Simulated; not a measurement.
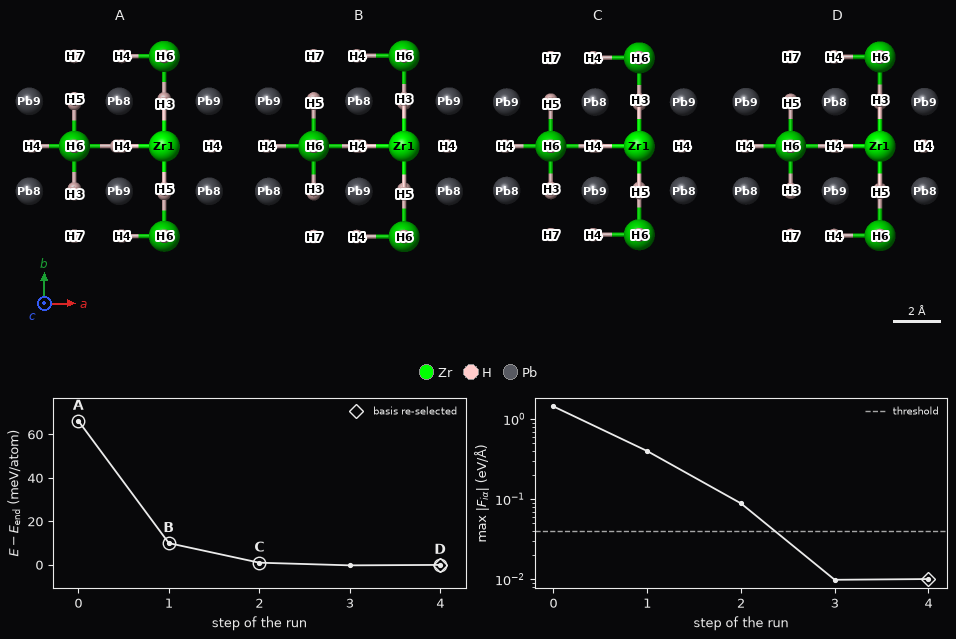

Frames of a relaxation of solid ZrH6Pb2 (a generated structure, set up in Fm-3m) (coarse preliminary run), marked on the history of the run. A ball-and-stick model of the atoms within 5.0 Å of the atom that moves most (axes of the conventional cell (4 times the calculation's cell)), seen along the c axis. Lengths and directions refer to the drawn axes.

Computed with DFT PBE, scalar-relativistic, plane waves, PAW.

The input:
```yaml
crystal:
  lattice:
    - [0.0, 3.89618867, 3.89618867]
    - [3.89618867, 0.0, 3.89618867]
    - [3.89618867, 3.89618867, 0.0]
  atoms:
    - { symbol: Zr, position: [0.0, 0.0, 0.0] }
    - { symbol: H, position: [0.76322, 0.23678, 0.23678] }
    - { symbol: H, position: [0.23678, 0.76322, 0.23678] }
    - { symbol: H, position: [0.23678, 0.76322, 0.76322] }
    - { symbol: H, position: [0.76322, 0.23678, 0.76322] }
    - { symbol: H, position: [0.23678, 0.23678, 0.76322] }
    - { symbol: H, position: [0.76322, 0.76322, 0.23678] }
    - { symbol: Pb, position: [0.25, 0.25, 0.25] }
    - { symbol: Pb, position: [0.75, 0.75, 0.75] }
basis:
  ecutwfc: 420
kpoints:
  mp_grid: { grid: [4, 4, 4] }
hamiltonian:
  xc: pbe
scf:
  occupations: { method: gaussian, width: 0.1 }
  lower_state_search: "off"
output:
  forces: true
  stress: true
  eigenvalues: true
relax:
  adjacent_minimum: "off"
  f_tol: 0.04
  max_steps: 70
  cell: { stress_tol: 0.4 }
```

Launched with:
```bash
dft run input.yaml --threads 1 --pin off --max-ram 2048MiB --backend cpu --events-out ev --progress --plain --runs-dir out
```

### What happens along the run?

After 3 accepted moves (4 points after the start) the energy has fallen by 66.3 meV per atom. Largest force component: 1.4 eV/Å at the start, 0.01 eV/Å at the end. Pressure: 5.17 GPa at the start and −0.06 GPa at the end. At 1 point the geometry stayed and the basis and grid were re-selected for the new cell (energy shift of 0.2 meV per atom at most each time). The largest moves relative to the cell, 0.16 Å, are those of H2, H3, H4, H5, H6 and H7. H2 goes along +a. Pb and Zr stay in place. Cell: a = b = c 7.792 → 7.738 Å (−0.7 %). Volume −2.1 %. Among the contacts that change: Zr1–H2 1.845 → 1.988 Å. The space group stays Fm-3m (No. 225). Cost: 11 s on 1 thread of Intel(R) Xeon(R) Platinum 8259CL CPU @ 2.50GHz (Skylake/Cascade Lake), with other jobs on the host, peak memory 0.46 GiB. Energy changes below include the shifts from bases selected anew. From step 0 to 1: H atoms move most (0.20 Å), volume +1.4 %, energy −56.2 meV per atom. From step 1 to 2: volume −6.2 %, energy −9.0 meV per atom. From step 2 to 4: H atoms move most (0.03 Å), volume +2.9 %, energy −1.0 meV per atom.

```
step  E − E(0), meV/atom  largest force component, eV/Å  pressure, GPa  volume, Å³/atom                      note
   0                0.00                         1.4439           5.17           13.143                          
   1              -56.25                         0.4005          -3.14           13.327                          
   2              -65.24                         0.0890           0.75           12.502                          
   3              -66.47                         0.0099          -0.04           12.868                          
   4              -66.27                         0.0101          -0.06           12.868  same geometry, new basis
```
